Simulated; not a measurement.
**Run report: WSe$_{2}$, geometry relaxation (part 1 of 2)**

- system: WSe$_{2}$ (slab, 6 atoms in the cell)
- method: DFT PBE+D3(BJ), scalar-relativistic, plane waves, PAW, PAW set soft_1, no spin polarisation

The input holds or restrains some coordinates. Forces given for the steps count only the free coordinates.

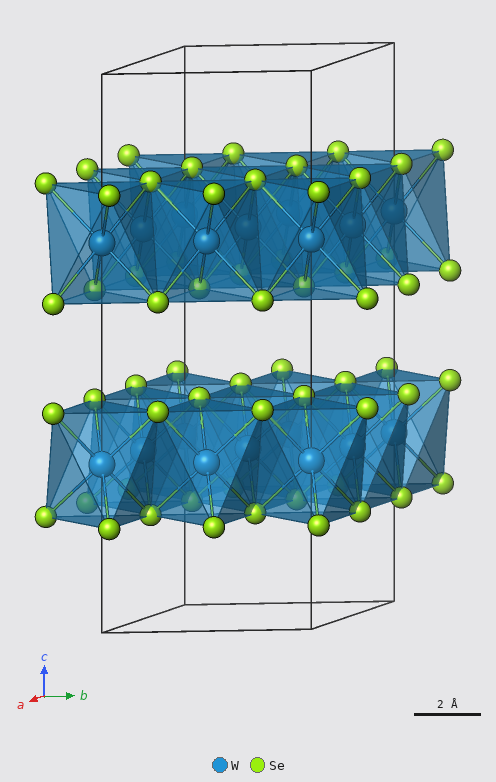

*The structure as given in the input (polyhedral view of the 2 × 2 repeat of the cell, with the vacuum cut short, seen slightly off an axis; polyhedra are completed across the faces of the cell). An atom can appear more than once, as a periodic image.*

Input file:
```yaml
crystal:
  lattice:
    - [3.2437853773, 0.0, 0.0]
    - [-1.6218926887, 2.8092005412, 0.0]
    - [0.0, 0.0, 24.4564922322]
  atoms:
    - { symbol: W, position: [0.0, 0.0, 0.2551111173] }
    - { symbol: Se, position: [0.3333333333, 0.6666666667, 0.3262220126] }
    - { symbol: Se, position: [0.6666666667, 0.3333333333, 0.184000222] }
    - { symbol: W, position: [1.0, 1.0, 0.5366824093] }
    - { symbol: Se, position: [0.6666666667, 0.3333333333, 0.6077933046] }
    - { symbol: Se, position: [0.3333333333, 0.6666666667, 0.465571514] }
basis:
  ecutwfc: 420
kpoints:
  mp_grid: { grid: [12, 12, 1] }
hamiltonian:
  xc: pbe
  pseudopotentials: { kind: paw, paw: { folder: soft_1 } }
  dispersion: d3bj
scf:
  occupations: { method: gaussian, width: 0.1 }
output:
  forces: true
  eigenvalues: true
relax:
  adjacent_minimum: "off"
  f_tol: 0.003
  max_steps: 20
  constraints: [{ site: 2 }, { sites: [0, 1, 3, 4, 5], fix: xy }]
efield:
  axis: 3
  dipole_correction: true
  ramp_width: 0.04
```

Machine: 1 thread of Arm Neoverse V1, 24 GiB of memory available, shared host.

Launch command:
```bash
dft run input.yaml --threads 1 --pin off --max-ram 3072MiB --backend cpu --events-out ev --progress --plain --runs-dir out
```

What the program printed:
```
Engine: dft, aarch64-unknown-linux-gnu
Pseudopotentials: kind: paw
Pseudopotential: W, paw, valence charge 14, recommended cutoff 420 eV (normal), [file]
Pseudopotential: Se, paw, valence charge 16, recommended cutoff 420 eV (normal), [file]
Functional definition: PBE
  parameter kappa = 0.804
  parameter beta = 0.06672455060314922
  exchange = pbe_x(kappa = kappa, mu = beta*pi^2/3)
  correlation = pbe_c(beta = beta)
Crystal: 6 atoms, lattice volume = 222.858 Å³
Basis set: ecut = 420 eV, 4425 PW (Γ), exchange–correlation on 48×48×360 points (8 copies of the dense FFT grid, shifted against one another)
Bands: 56, of which v1, the nominal top of the filled ones, is band 46 counted from 1 (45 counted from 0)
Symmetry: 6 space group operations
k-points: 19 of 144 (time reversal used)
Non-local potential: W, projectors of the file, l = 0: 3, l = 1: 2, l = 2: 2, l = 3: 1
Non-local potential: Se, projectors of the file, l = 0: 2, l = 1: 2, l = 2: 3, l = 3: 1
PAW form: soft (Blöchl's): semilocal exchange-correlation on the pseudo side does not see the compensation charge
PAW one-centre angular grid: W, 590 points (default); XC on 64 Gauss nodes
PAW one-centre angular grid: Se, 590 points (default); XC on 64 Gauss nodes
Initial density: superposition of atomic densities (neutral atoms: chi_scale 0, normalization atom)
Initial wavefunctions: pseudopotential atomic-orbital guess
Functional: x = pbe(κ = 0.804, μ = 0.2195149727645171), c = pbe(β = 0.06672455060314922)
iter 1 solved again at ethr=2.13e-3 eV; its pass at ethr=3.10e-3 eV (dr2=1.96e0 eV) is discarded
SCF iter   1: F=—  HF=-42652.828036 eV  |F-HF|=—  |Δ(HF+E_count)|=         —  Δρ=2.32e-2  dr2=2.00e0  ethr=2.13e-3  p=0.000 e·Å  D=1.86e-7 V/Å  ΔV_dip=-0.00 eV  dr2_dipole=1.52e-10  V_vac-E_F(+/−)=5.57/5.57 eV  ⟨swp⟩=1.0  Hψ=5583  notcnv=0
efield: sawtooth ramp at fractional position 0.8759 (placed from the atoms, in the widest stretch of the axis that holds none; the zero of the levels goes with the place), width 0.0400; the density the first Hamiltonian is built on has a dipole p = 0.000 e·Å; the dipole correction subtracts the counter field D = 1.86e-7 V/Å, which shifts the + side's vacuum level by -0.00 eV against the − side's; the planar-averaged density in the ramp window peaks in size at 1.2e-5 e/Å³
preconditioner: auto → LDOS  [metal: Δε(μ)=0.073 eV  Ē_g=8.924 eV  σ=0.100 eV  W_gap=0.40  n_scr=48 (ndim 8)  ℏωp=14.9 eV  f_vac=0.445  D(μ)=2.65/eV (n_scr^D=10)  β→1.0]
SCF iter   2: F=—  HF=-42652.485202 eV  |F-HF|=—  |Δ(HF+E_count)|=   3.43e-1  Δρ=1.22e-2  dr2=9.18e-1  ethr=2.13e-3  p=0.000 e·Å  D=3.99e-4 V/Å  ΔV_dip=-0.01 eV  dr2_dipole=8.35e-7  V_vac-E_F(+/−)=3.93/3.94 eV  ⟨swp⟩=3.8  Hψ=2505  notcnv=0  defer=22
SCF iter   3: F=—  HF=-42652.277239 eV  |F-HF|=—  |Δ(HF+E_count)|=   2.08e-1  Δρ=2.59e-3  dr2=2.69e-2  ethr=9.98e-4  p=-0.000 e·Å  D=-3.83e-4 V/Å  ΔV_dip=0.01 eV  dr2_dipole=1.18e-5  V_vac-E_F(+/−)=4.47/4.47 eV  ⟨swp⟩=3.3  Hψ=1820  notcnv=0  defer=69
SCF iter   4: F=—  HF=-42652.271995 eV  |F-HF|=—  |Δ(HF+E_count)|=   5.24e-3  Δρ=5.45e-4  dr2=5.15e-4  ethr=2.93e-5  p=0.000 e·Å  D=6.79e-5 V/Å  ΔV_dip=-0.00 eV  dr2_dipole=1.94e-7  V_vac-E_F(+/−)=4.36/4.36 eV  ⟨swp⟩=3.0  Hψ=1641  notcnv=0  defer=67
SCF iter   5: F=—  HF=-42652.272169 eV  |F-HF|=—  |Δ(HF+E_count)|=   1.74e-4  Δρ=1.48e-4  dr2=6.42e-5  ethr=5.60e-7  p=-0.000 e·Å  D=-1.06e-4 V/Å  ΔV_dip=0.00 eV  dr2_dipole=8.63e-7  V_vac-E_F(+/−)=4.36/4.36 eV  ⟨swp⟩=2.6  Hψ=1901  notcnv=0  defer=67
SCF iter   6: F=—  HF=-42652.272043 eV  |F-HF|=—  |Δ(HF+E_count)|=   1.26e-4  Δρ=4.40e-5  dr2=1.21e-5  ethr=6.98e-8  p=0.000 e·Å  D=9.01e-6 V/Å  ΔV_dip=-0.00 eV  dr2_dipole=3.72e-8  V_vac-E_F(+/−)=4.36/4.36 eV  ⟨swp⟩=2.0  Hψ=1900  notcnv=0  defer=68
SCF iter   7: F=—  HF=-42652.272043 eV  |F-HF|=—  |Δ(HF+E_count)|=   7.22e-7  Δρ=1.37e-5  dr2=6.81e-7  ethr=1.32e-8  p=-0.000 e·Å  D=-6.33e-6 V/Å  ΔV_dip=0.00 eV  dr2_dipole=6.81e-9  V_vac-E_F(+/−)=4.36/4.36 eV  ⟨swp⟩=2.0  Hψ=1284  notcnv=0  defer=68
SCF iter   8: F=-42652.272044 eV  HF=-42652.272044 eV  |F-HF|=9.77e-9  |Δ(HF+E_count)|=   3.40e-7  Δρ=4.44e-6  dr2=6.89e-8  ethr=2.45e-10  p=0.000 e·Å  D=4.11e-6 V/Å  ΔV_dip=-0.00 eV  dr2_dipole=5.97e-10  V_vac-E_F(+/−)=4.36/4.36 eV  ⟨swp⟩=13.7  Hψ=5290  notcnv=0
SCF 1 converged in 8 iterations: F = -42652.272044 eV  dr2 = 6.89e-8
  greatest PAW one-centre occupation: 1.000 electrons in one spin orbital (limit 2), on the Se atom at site 5 (counted from 0), in its partial waves of l = 2
relax step   1: F+E_penalty+E_count = -42652.27204357 eV  Δ(F+E_penalty+E_count) = +0.000e0 eV  max|allowed force component| = 1.263e-1 eV/Å  Δτ_max = 0.0000 Å  (8 SCF iters, dr2 threshold 2.25e-7 eV, accepted)
Initial density: handed on by an earlier stage of this run
Initial wavefunctions: those handed on with the density
iter 1 solved again at ethr=1.70e-4 eV; its pass at ethr=3.10e-3 eV (dr2=1.56e-1 eV) is discarded
SCF iter   1: F=—  HF=-42652.296564 eV  |F-HF|=—  |Δ(HF+E_count)|=         —  Δρ=8.47e-3  dr2=1.57e-1  ethr=1.70e-4  p=0.000 e·Å  D=2.15e-6 V/Å  ΔV_dip=-0.00 eV  dr2_dipole=5.34e-3  V_vac-E_F(+/−)=4.34/4.34 eV  ⟨swp⟩=1.6  Hψ=3925  notcnv=0  defer=55
efield: sawtooth ramp at fractional position 0.8759 (handed on by an earlier solve), width 0.0400; the density the first Hamiltonian is built on has a dipole p = 0.000 e·Å; the dipole correction subtracts the counter field D = 2.15e-6 V/Å, which shifts the + side's vacuum level by -0.00 eV against the − side's; the planar-averaged density in the ramp window peaks in size at 4.3e-6 e/Å³
preconditioner: auto → LDOS  [metal: Δε(μ)=0.051 eV  Ē_g=8.769 eV  σ=0.100 eV  W_gap=0.27  n_scr=48 (ndim 8)  ℏωp=14.9 eV  f_vac=0.462  D(μ)=2.49/eV (n_scr^D=10)  β→1.0]
SCF iter   2: F=—  HF=-42652.276997 eV  |F-HF|=—  |Δ(HF+E_count)|=   1.96e-2  Δρ=2.74e-3  dr2=1.58e-2  ethr=1.70e-4  p=-0.001 e·Å  D=-4.84e-4 V/Å  ΔV_dip=0.01 eV  dr2_dipole=2.13e-4  V_vac-E_F(+/−)=4.34/4.32 eV  ⟨swp⟩=2.2  Hψ=1579  notcnv=0  defer=55
SCF iter   3: F=—  HF=-42652.271472 eV  |F-HF|=—  |Δ(HF+E_count)|=   5.53e-3  Δρ=7.45e-4  dr2=2.29e-3  ethr=1.72e-5  p=-0.001 e·Å  D=-5.90e-4 V/Å  ΔV_dip=0.01 eV  dr2_dipole=1.45e-4  V_vac-E_F(+/−)=4.35/4.33 eV  ⟨swp⟩=2.5  Hψ=1938  notcnv=0  defer=55
SCF iter   4: F=—  HF=-42652.270804 eV  |F-HF|=—  |Δ(HF+E_count)|=   6.68e-4  Δρ=1.43e-4  dr2=9.54e-5  ethr=2.48e-6  p=-0.001 e·Å  D=-4.29e-4 V/Å  ΔV_dip=0.01 eV  dr2_dipole=8.04e-6  V_vac-E_F(+/−)=4.34/4.33 eV  ⟨swp⟩=2.9  Hψ=1573  notcnv=0  defer=55
SCF iter   5: F=—  HF=-42652.270706 eV  |F-HF|=—  |Δ(HF+E_count)|=   9.76e-5  Δρ=4.80e-5  dr2=6.53e-6  ethr=1.04e-7  p=-0.000 e·Å  D=-2.11e-4 V/Å  ΔV_dip=0.01 eV  dr2_dipole=5.70e-7  V_vac-E_F(+/−)=4.34/4.33 eV  ⟨swp⟩=2.8  Hψ=1808  notcnv=0  defer=64
iter 6 did not close the SCF: its close was put off until two iterations running show no level that it waits for move by more than its bar (scf_convergence_deferred on its scf_iter line)
SCF iter   6: F=-42652.270707 eV  HF=-42652.270707 eV  |F-HF|=3.82e-8  |Δ(HF+E_count)|=   7.61e-7  Δρ=9.89e-6  dr2=3.30e-7  ethr=1.08e-9  p=-0.000 e·Å  D=-2.22e-4 V/Å  ΔV_dip=0.01 eV  dr2_dipole=9.53e-8  V_vac-E_F(+/−)=4.34/4.33 eV  ⟨swp⟩=12.9  Hψ=5159  notcnv=0
iter 7 did not close the SCF: its close was put off until two iterations running show no level that it waits for move by more than its bar (scf_convergence_deferred on its scf_iter line)
SCF iter   7: F=-42652.270707 eV  HF=-42652.270707 eV  |F-HF|=2.91e-8  |Δ(HF+E_count)|=   2.12e-7  Δρ=2.84e-6  dr2=5.73e-8  ethr=3.58e-10  p=-0.000 e·Å  D=-2.12e-4 V/Å  ΔV_dip=0.01 eV  dr2_dipole=1.47e-8  V_vac-E_F(+/−)=4.34/4.33 eV  ⟨swp⟩=3.8  Hψ=4044  notcnv=0
SCF iter   8: F=-42652.270707 eV  HF=-42652.270707 eV  |F-HF|=2.04e-9  |Δ(HF+E_count)|=   2.93e-8  Δρ=7.15e-7  dr2=1.01e-9  ethr=6.23e-11  p=-0.000 e·Å  D=-2.11e-4 V/Å  ΔV_dip=0.01 eV  dr2_dipole=1.61e-11  V_vac-E_F(+/−)=4.34/4.33 eV  ⟨swp⟩=3.4  Hψ=3191  notcnv=0
SCF 2 converged in 8 iterations: F = -42652.270707 eV  dr2 = 1.01e-9
  greatest PAW one-centre occupation: 1.000 electrons in one spin orbital (limit 2), on the Se atom at site 1 (counted from 0), in its partial waves of l = 2
relax step   2: F+E_penalty+E_count = -42652.27070737 eV  Δ(F+E_penalty+E_count) = +1.336e-3 eV  max|allowed force component| = 2.538e-1 eV/Å  Δτ_max = 0.1948 Å  (8 SCF iters, dr2 threshold 9.97e-7 eV, rejected (line search))
SCF iter   1: F=—  HF=-42652.285932 eV  |F-HF|=—  |Δ(HF+E_count)|=         —  Δρ=4.53e-3  dr2=5.17e-2  ethr=4.60e-4  p=-0.000 e·Å  D=-2.13e-4 V/Å  ΔV_dip=0.01 eV  dr2_dipole=8.09e-3  V_vac-E_F(+/−)=4.34/4.34 eV  ⟨swp⟩=4.1  Hψ=2364  notcnv=0  defer=62
efield: sawtooth ramp at fractional position 0.8759 (handed on by an earlier solve), width 0.0400; the density the first Hamiltonian is built on has a dipole p = -0.000 e·Å; the dipole correction subtracts the counter field D = -2.13e-4 V/Å, which shifts the + side's vacuum level by +0.01 eV against the − side's; the planar-averaged density in the ramp window peaks in size at 8.5e-6 e/Å³
preconditioner: auto → LDOS  [metal: Δε(μ)=0.067 eV  Ē_g=8.742 eV  σ=0.100 eV  W_gap=0.34  n_scr=48 (ndim 8)  ℏωp=14.9 eV  f_vac=0.460  D(μ)=2.63/eV (n_scr^D=10)  β→1.0]
SCF iter   2: F=—  HF=-42652.278815 eV  |F-HF|=—  |Δ(HF+E_count)|=   7.12e-3  Δρ=1.52e-3  dr2=6.81e-3  ethr=5.62e-5  p=0.001 e·Å  D=4.43e-4 V/Å  ΔV_dip=-0.01 eV  dr2_dipole=5.85e-4  V_vac-E_F(+/−)=4.35/4.36 eV  ⟨swp⟩=2.0  Hψ=1810  notcnv=0  defer=68
SCF iter   3: F=—  HF=-42652.277128 eV  |F-HF|=—  |Δ(HF+E_count)|=   1.69e-3  Δρ=3.86e-4  dr2=7.08e-4  ethr=7.40e-6  p=0.000 e·Å  D=3.51e-4 V/Å  ΔV_dip=-0.01 eV  dr2_dipole=1.18e-4  V_vac-E_F(+/−)=4.34/4.35 eV  ⟨swp⟩=2.2  Hψ=1466  notcnv=0  defer=68
SCF iter   4: F=—  HF=-42652.276957 eV  |F-HF|=—  |Δ(HF+E_count)|=   1.71e-4  Δρ=1.07e-4  dr2=8.11e-5  ethr=7.70e-7  p=0.000 e·Å  D=1.61e-4 V/Å  ΔV_dip=-0.00 eV  dr2_dipole=2.36e-5  V_vac-E_F(+/−)=4.34/4.35 eV  ⟨swp⟩=3.1  Hψ=1784  notcnv=0  defer=68
SCF iter   5: F=—  HF=-42652.276866 eV  |F-HF|=—  |Δ(HF+E_count)|=   9.08e-5  Δρ=3.91e-5  dr2=7.55e-6  ethr=8.82e-8  p=-0.000 e·Å  D=-4.25e-5 V/Å  ΔV_dip=0.00 eV  dr2_dipole=1.41e-6  V_vac-E_F(+/−)=4.35/4.35 eV  ⟨swp⟩=2.0  Hψ=1419  notcnv=0  defer=68
SCF iter   6: F=-42652.276865 eV  HF=-42652.276865 eV  |F-HF|=1.83e-8  |Δ(HF+E_count)|=   4.44e-7  Δρ=5.21e-6  dr2=7.78e-8  ethr=1.09e-10  p=-0.000 e·Å  D=-5.93e-5 V/Å  ΔV_dip=0.00 eV  dr2_dipole=2.05e-8  V_vac-E_F(+/−)=4.35/4.35 eV  ⟨swp⟩=12.4  Hψ=5679  notcnv=0
SCF 3 converged in 6 iterations: F = -42652.276865 eV  dr2 = 7.78e-8
relax step   3: F+E_penalty+E_count = -42652.27686533 eV  Δ(F+E_penalty+E_count) = -4.822e-3 eV  max|allowed force component| = 2.922e-2 eV/Å  Δτ_max = 0.0926 Å  (6 SCF iters, dr2 threshold 1.00e-7 eV, accepted)
SCF iter   1: F=—  HF=-42652.277458 eV  |F-HF|=—  |Δ(HF+E_count)|=         —  Δρ=8.17e-4  dr2=1.38e-3  ethr=1.82e-5  p=-0.000 e·Å  D=-5.96e-5 V/Å  ΔV_dip=0.00 eV  dr2_dipole=7.24e-5  V_vac-E_F(+/−)=4.35/4.35 eV  ⟨swp⟩=2.2  Hψ=1844  notcnv=0  defer=64
efield: sawtooth ramp at fractional position 0.8759 (handed on by an earlier solve), width 0.0400; the density the first Hamiltonian is built on has a dipole p = -0.000 e·Å; the dipole correction subtracts the counter field D = -5.96e-5 V/Å, which shifts the + side's vacuum level by +0.00 eV against the − side's; the planar-averaged density in the ramp window peaks in size at 8.0e-6 e/Å³
preconditioner: auto → LDOS  [metal: Δε(μ)=0.069 eV  Ē_g=8.733 eV  σ=0.100 eV  W_gap=0.35  n_scr=48 (ndim 8)  ℏωp=14.9 eV  f_vac=0.460  D(μ)=2.60/eV (n_scr^D=10)  β→1.0]
SCF iter   2: F=—  HF=-42652.277251 eV  |F-HF|=—  |Δ(HF+E_count)|=   2.07e-4  Δρ=2.70e-4  dr2=1.60e-4  ethr=1.50e-6  p=-0.000 e·Å  D=-1.69e-4 V/Å  ΔV_dip=0.00 eV  dr2_dipole=8.52e-7  V_vac-E_F(+/−)=4.35/4.35 eV  ⟨swp⟩=2.1  Hψ=1674  notcnv=0  defer=64
SCF iter   3: F=—  HF=-42652.277201 eV  |F-HF|=—  |Δ(HF+E_count)|=   5.04e-5  Δρ=7.26e-5  dr2=1.99e-5  ethr=1.74e-7  p=-0.000 e·Å  D=-8.51e-5 V/Å  ΔV_dip=0.00 eV  dr2_dipole=9.26e-8  V_vac-E_F(+/−)=4.35/4.35 eV  ⟨swp⟩=2.2  Hψ=1644  notcnv=0  defer=64
SCF iter   4: F=—  HF=-42652.277111 eV  |F-HF|=—  |Δ(HF+E_count)|=   8.97e-5  Δρ=1.25e-5  dr2=7.42e-7  ethr=2.16e-8  p=-0.000 e·Å  D=-8.19e-5 V/Å  ΔV_dip=0.00 eV  dr2_dipole=4.07e-9  V_vac-E_F(+/−)=4.35/4.35 eV  ⟨swp⟩=3.3  Hψ=1792  notcnv=0  defer=64
SCF iter   5: F=-42652.277111 eV  HF=-42652.277111 eV  |F-HF|=2.28e-9  |Δ(HF+E_count)|=   8.24e-8  Δρ=4.02e-6  dr2=3.89e-8  ethr=5.80e-11  p=-0.000 e·Å  D=-4.72e-5 V/Å  ΔV_dip=0.00 eV  dr2_dipole=9.55e-9  V_vac-E_F(+/−)=4.35/4.35 eV  ⟨swp⟩=10.7  Hψ=5889  notcnv=0
SCF 4 converged in 5 iterations: F = -42652.277111 eV  dr2 = 3.89e-8
relax step   4: F+E_penalty+E_count = -42652.27711104 eV  Δ(F+E_penalty+E_count) = -2.457e-4 eV  max|allowed force component| = 1.795e-2 eV/Å  Δτ_max = 0.0178 Å  (5 SCF iters, dr2 threshold 5.33e-8 eV, accepted)
```
